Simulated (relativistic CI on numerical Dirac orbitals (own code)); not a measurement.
**Relativistic CI calculation, with input and output: Cu³⁺**

System: Cu³⁺.
Method: Dirac-Coulomb-Breit CI, KLI orbitals optimised for each configuration, model QED (radiative potential, 1s self-energy scaled to tabulated hydrogen-like ionisation energies), valence Slater integrals scaled by 0.85, one configuration in a parametric crystal field (relativistic CI on numerical Dirac orbitals, in-house).

### Input file
```
atom Cu  Z=29  charge=3  electrons=26
nucleus A=63  rms_radius_fm=3.8823
hamiltonian dirac-coulomb  breit=on  qed=on  c_scale=1
orbitals kli  potential=per-configuration
slater_scale 0.85
correlation none
mixing on
configurations
  [Ar] 3d8
end
crystal_field D4h 10Dq=16750 Ds=1360 Dt=-580
```

The program writes its results to a structured record and prints no log; tables and figures of this report are taken from that record.

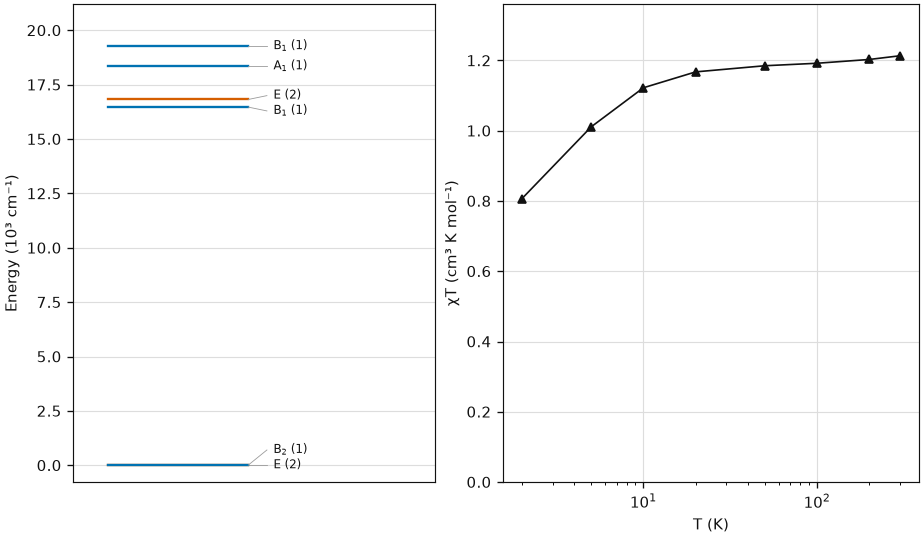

Fig. 1: Cu³⁺ (3d⁸) in a field of D4h symmetry with 10Dq = 16,750, Ds = 1,360, Dt = −580 cm⁻¹. Labels give the double-group representation and, in brackets, the degeneracy; the lowest 6 of 35 levels are drawn. One open-shell configuration in a parametric field without covalency; powder susceptibility by Van Vleck's formula. The ground level is E, a doublet, with total spin S = 1.00 (from expectation values). The next level lies at 8.1 cm⁻¹ (B₂). The field lowers the ground state by 22,900 cm⁻¹ against the free ion. χT is 0.807 cm³ K mol⁻¹ at 2 K, 1.18 at 50 K and 1.21 at 300 K, an effective moment of 3.12 μB at room temperature.

### Summary

- outcome: converged
- levels computed: 35
- hardware: 1 CPU thread, shared host
